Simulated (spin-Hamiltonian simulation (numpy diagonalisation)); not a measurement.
# Muon spin polarisation beside ¹H nuclei

Without an applied field, a muon's spin precesses in the fields of nearby nuclear moments. The curve is computed for a muon at rest with two ¹H nuclei 0.94 Å away that it sees at an angle of 150°, averaged over a powder.

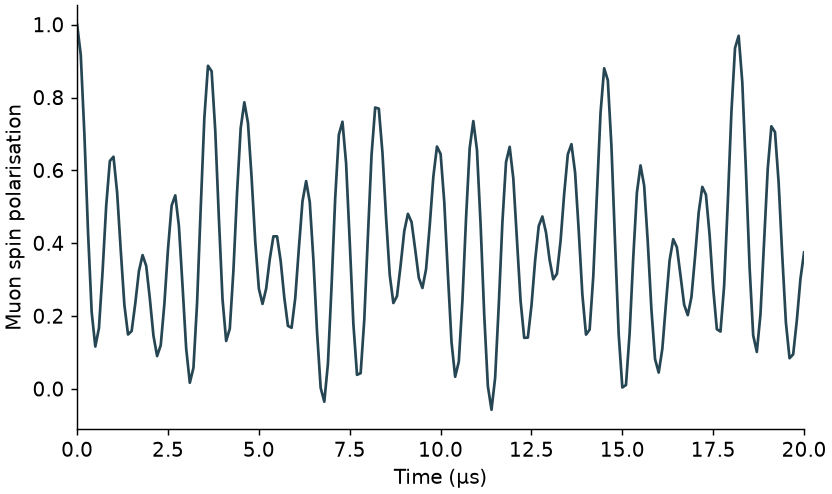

The polarisation first falls to 0.12 at 0.5 µs. Several frequencies overlap in the signal; the strongest parts are near 1.10 and 0.83 MHz. They scale with the dipolar frequency (μ₀/4π) h γ_μ γ_n / r³, 0.468 MHz for the ¹H nuclei, and so with 1/r³: with all distances 1 % longer the oscillation would be about 3 % slower. For this arrangement of nuclei a share of 0.38 doesn't oscillate.
